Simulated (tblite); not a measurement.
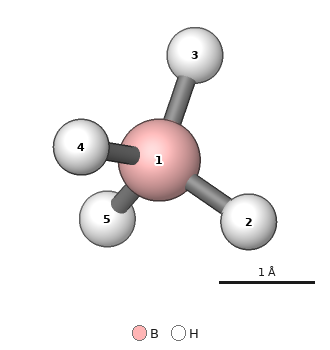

*The starting structure (ball-and-stick view, seen at a tilt; atoms are numbered from 1 in the order of the input).*

Bond lengths as drawn: B–H 1.21 to 1.26 Å.

BH$_{4}$ (charge −1): geometry relaxation

- system: BH$_{4}$, charge −1, SMILES [H][B-]([H])([H])[H]
- method: GFN2-xTB geometry optimisation, gas phase (tblite 0.8.0)

### What the program printed
```
step      E/eV     max force
  0     -93.84781    0.485
  1     -93.85328    0.274
  2     -93.85704    0.111
  3     -93.85740    0.090
  4     -93.85828    0.026
  5     -93.85830    0.019
  6     -93.85832    0.004
```

### Trajectory as extended XYZ (Å, eV, eV/Å), 7 frames, from step=0 to step=6
```
5
Properties=species:S:1:pos:R:3:forces:R:3 step=0 energy=-93.84781
B     0.0162   -0.0063   -0.0053   -0.3110   0.2730  -0.2520
H     0.0012   -0.0119    1.2061    0.0640   0.0210   0.2620
H     1.1721    0.0042   -0.4176   -0.0520  -0.0140  -0.0130
H    -0.5901    1.0224   -0.4082    0.2230  -0.3070   0.0740
H    -0.5822   -1.0027   -0.4094    0.0760   0.0270  -0.0710
5
Properties=species:S:1:pos:R:3:forces:R:3 step=1 energy=-93.85328
B     0.0118   -0.0024   -0.0089   -0.1910   0.1640  -0.1090
H     0.0021   -0.0116    1.2098    0.0500   0.0260   0.1580
H     1.1714    0.0040   -0.4178   -0.0720  -0.0050  -0.0130
H    -0.5869    1.0181   -0.4071    0.1570  -0.2100   0.0360
H    -0.5811   -1.0023   -0.4104    0.0560   0.0260  -0.0730
5
Properties=species:S:1:pos:R:3:forces:R:3 step=2 energy=-93.85704
B     0.0042    0.0041   -0.0134    0.0230  -0.0550   0.0940
H     0.0041   -0.0106    1.2162    0.0220   0.0330   0.0160
H     1.1686    0.0038   -0.4183   -0.0880   0.0090  -0.0110
H    -0.5807    1.0097   -0.4057    0.0230  -0.0100  -0.0340
H    -0.5789   -1.0013   -0.4132    0.0200   0.0230  -0.0650
5
Properties=species:S:1:pos:R:3:forces:R:3 step=3 energy=-93.85740
B     0.0042    0.0036   -0.0123    0.0170  -0.0450   0.0760
H     0.0044   -0.0101    1.2167    0.0190   0.0280   0.0200
H     1.1673    0.0039   -0.4185   -0.0720   0.0070  -0.0100
H    -0.5801    1.0092   -0.4061    0.0200  -0.0080  -0.0290
H    -0.5785   -1.0010   -0.4142    0.0160   0.0180  -0.0570
5
Properties=species:S:1:pos:R:3:forces:R:3 step=4 energy=-93.85828
B     0.0036    0.0014   -0.0070   -0.0020  -0.0060  -0.0040
H     0.0066   -0.0074    1.2202    0.0030   0.0050   0.0250
H     1.1603    0.0045   -0.4195    0.0110  -0.0020  -0.0050
H    -0.5768    1.0063   -0.4082   -0.0070   0.0110  -0.0050
H    -0.5765   -0.9992   -0.4199   -0.0040  -0.0090  -0.0110
5
Properties=species:S:1:pos:R:3:forces:R:3 step=5 energy=-93.85830
B     0.0036    0.0013   -0.0069   -0.0020  -0.0030  -0.0030
H     0.0067   -0.0072    1.2207    0.0020   0.0040   0.0180
H     1.1603    0.0045   -0.4196    0.0090  -0.0020  -0.0040
H    -0.5768    1.0064   -0.4083   -0.0060   0.0080  -0.0030
H    -0.5765   -0.9993   -0.4202   -0.0040  -0.0080  -0.0090
5
Properties=species:S:1:pos:R:3:forces:R:3 step=6 energy=-93.85832
B     0.0034    0.0011   -0.0069    0.0000   0.0030   0.0020
H     0.0069   -0.0069    1.2218    0.0000   0.0010  -0.0010
H     1.1606    0.0044   -0.4198    0.0020  -0.0020   0.0000
H    -0.5770    1.0068   -0.4086   -0.0010  -0.0010   0.0010
H    -0.5766   -0.9996   -0.4209   -0.0010  -0.0010  -0.0020
```

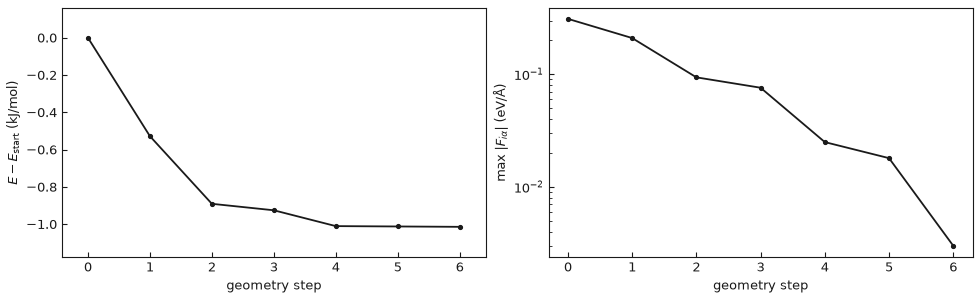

*Progress of the relaxation, step by step (steps are counted from 0).*

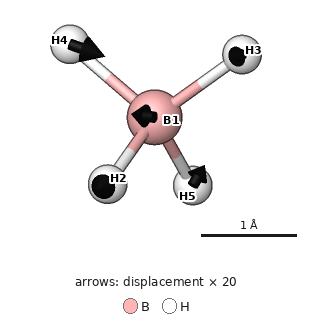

*The starting structure with the displacements as black arrows, magnified 20 times (ball-and-stick view, seen at a tilt). The two geometries are laid on each other by the best rigid fit.*

After 6 geometry steps the energy has fallen by 1.01 kJ/mol. Largest force component: 0.31 eV/Å at the start, 0.003 eV/Å at the end. H4 moves most after the best rigid fit: 0.020 Å. By element the largest moves are H 0.020 Å, B 0.015 Å. Among the contacts that change: B1–H4 1.260 → 1.229 Å, B1–H2 1.212 → 1.229 Å. (Atoms are counted from 1 in the order of the input.)

This output came from the following input.

### Input file
```
{"job": {"kind": "relax", "xc": "GFN2-xTB", "basis": "xTB"}, "charge": -1, "multiplicity": 1}
B      0.016200    -0.006300    -0.005300
H      0.001200    -0.011900     1.206100
H      1.172100     0.004200    -0.417600
H     -0.590100     1.022400    -0.408200
H     -0.582200    -1.002700    -0.409400
```

The first line tells a small driver script what to run in tblite; the rest is the geometry in Å.

Launch command:
```bash
OMP_NUM_THREADS=1 python <driver script> task.json out
```

### Key numbers

| quantity | value |
| --- | --- |
| outcome | converged |
| total energy | −93.8583 eV |
| hardware | 1 CPU thread, shared host |
| peak memory | 0.18 GiB |

Timing: the GFN2-xTB geometry optimisation behind this (5 atoms in its input) took 0.02 s on one thread of Arm Neoverse V1. The machine was shared, so the time is rough.
